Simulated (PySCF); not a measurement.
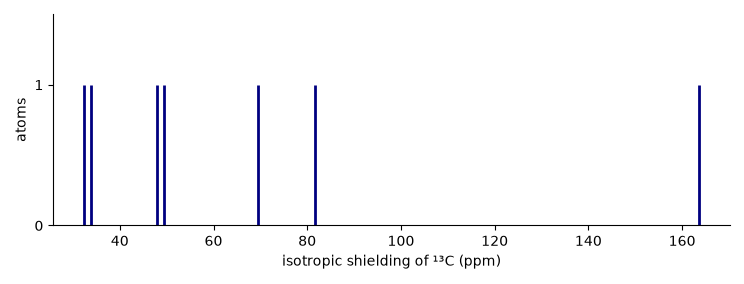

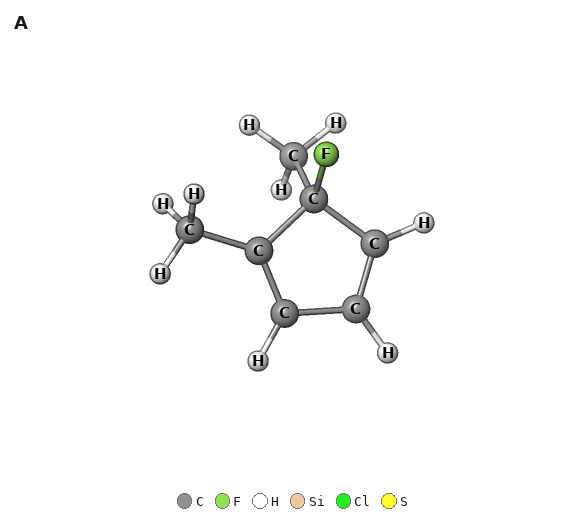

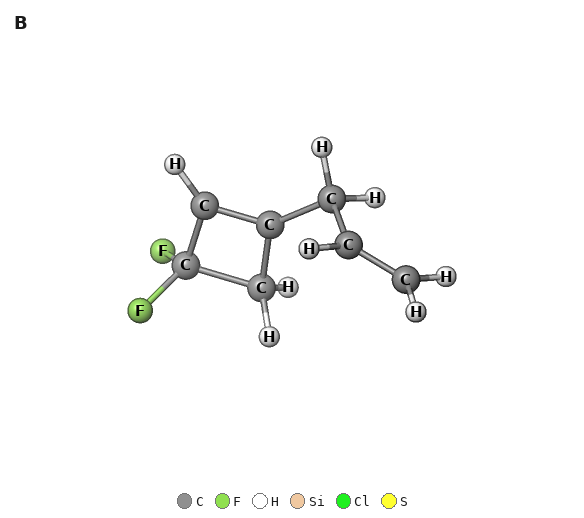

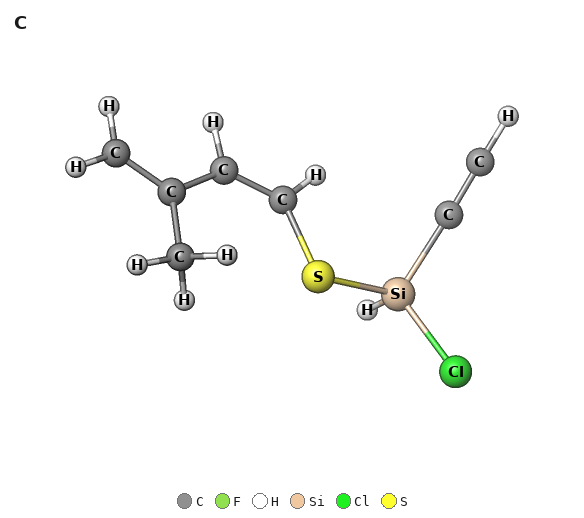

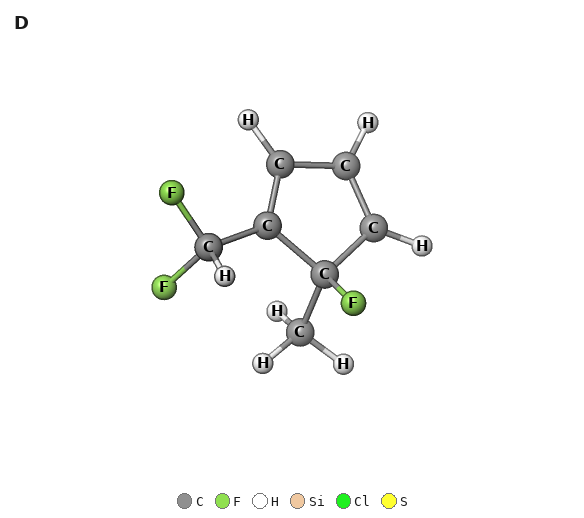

The sticks are computed shieldings of one of the molecules, for one fixed geometry (GFN2-xTB) with near-equal lines merged to their mean. Low shielding means a high chemical shift. Method: GIAO PBE0/pcSseg-1 NMR shielding, non-relativistic, gas phase (PySCF 2.14.0).

**Match the spectrum to a structure.**

D, `C[C@@]1(F)C=CC=C1C(F)F`. Its 7 C atoms give lines at 32.3, 33.8, 47.9, 49.3, 69.5, 81.6, 163.6 ppm.

The geometry is semi-empirical. Around Si such bond lengths and angles can be off by a tenth of an ångström or more and by several degrees, and values that hang on the shape move with them.

Time and hardware: 4 timed runs behind this (PBE0/pcSseg-1 NMR shielding; inputs of 17 to 19 atoms) took 26 to 63 s of wall time each, on one thread of Arm Neoverse V1 or Arm Neoverse V2. The hosts were shared, so the times are rough.
